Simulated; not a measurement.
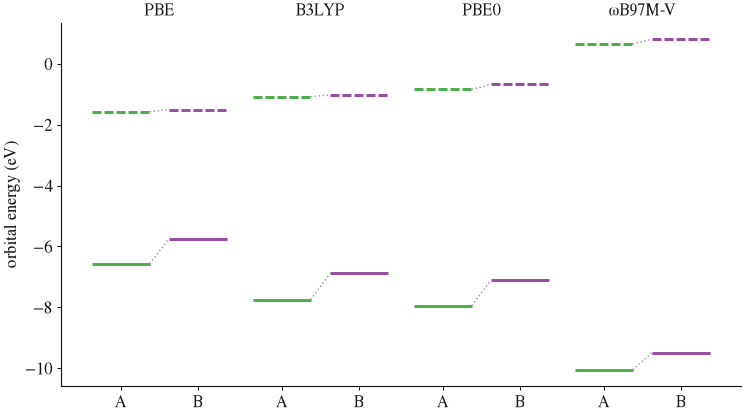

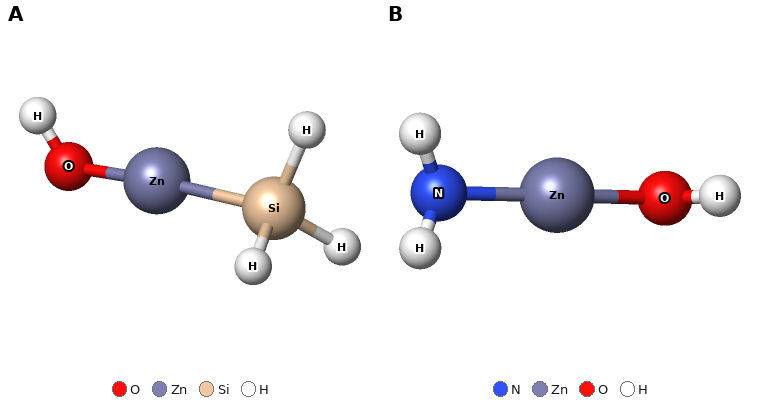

One change: A, ZnSiH₄O (SMILES [OH][Zn][SiH3]), becomes B, ZnNH₃O (SMILES [NH2][Zn][OH]). SiH₃ on Zn is replaced by NH₂. HOMO (solid) and LUMO (dashed) computed in def2-TZVPP at PBE0-D4/def2-TZVP geometries, both minima by their frequencies, gas phase. Empty levels above zero depend strongly on the basis.

**What does the change do to HOMO and LUMO?**

PBE: the HOMO rises by 0.82 eV, the LUMO rises by 0.06 eV, and the separation goes from 5.00 to 4.24 eV. B3LYP: the HOMO rises by 0.86 eV, the LUMO rises by 0.06 eV, and the separation goes from 6.66 to 5.87 eV. PBE0: the HOMO rises by 0.84 eV, the LUMO rises by 0.16 eV, and the separation goes from 7.11 to 6.43 eV. ωB97M-V: the HOMO rises by 0.56 eV, the LUMO rises by 0.16 eV, and the separation goes from 10.70 to 10.30 eV.

**Do the functionals agree on the effect?**

They agree on the direction for both levels; the HOMO shift lies between 0.56 and 0.86 eV and the LUMO shift between 0.06 and 0.16 eV, while the separations themselves differ by up to 6.1 eV between functionals.
